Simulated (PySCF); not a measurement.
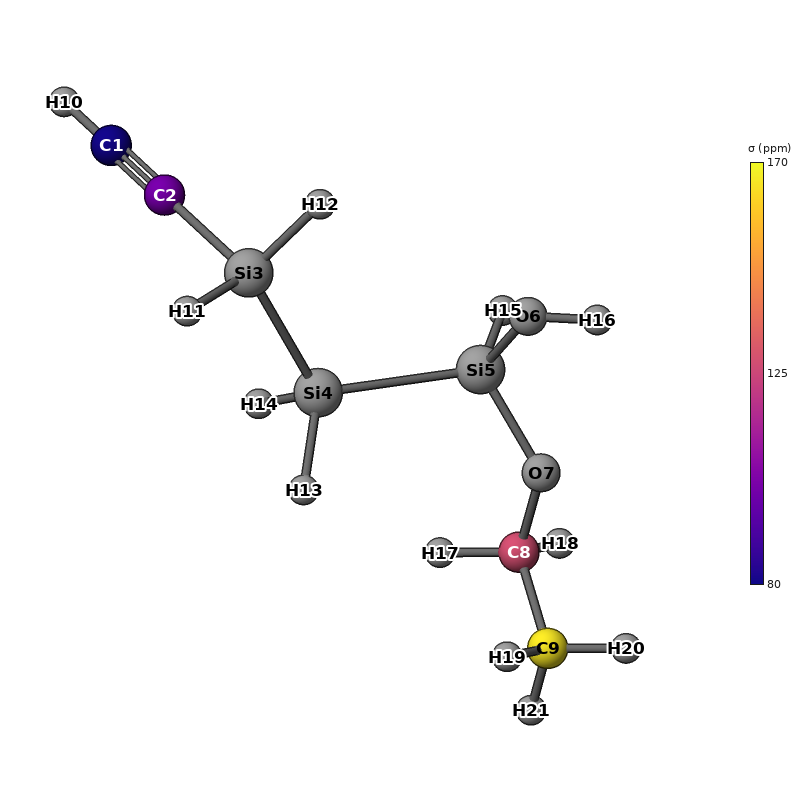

Atoms are coloured by their isotropic NMR shieldings (C only, the others grey). The computed structure is the end point of a GFN2-xTB optimisation. No frequency run is at hand to confirm it as a minimum. Properties computed with GIAO PBE0/pcSseg-1 NMR shielding, non-relativistic, gas phase (PySCF 2.14.0).

List the isotropic NMR shieldings of the C atoms.

```tsv
atom	σ (ppm)
C1	80.9
C2	101.0
C8	127.5
C9	166.0
```

The geometry is semi-empirical. Around Si such bond lengths and angles can be off by a tenth of an ångström or more and by several degrees, and values that hang on the shape move with them.

The PBE0/pcSseg-1 NMR shielding run behind this (21 atoms in its input) needed 1.9 min of wall time on one thread of Arm Neoverse N1, with a peak memory of 1.1 GiB. The host was shared with other jobs, which can slow a run.
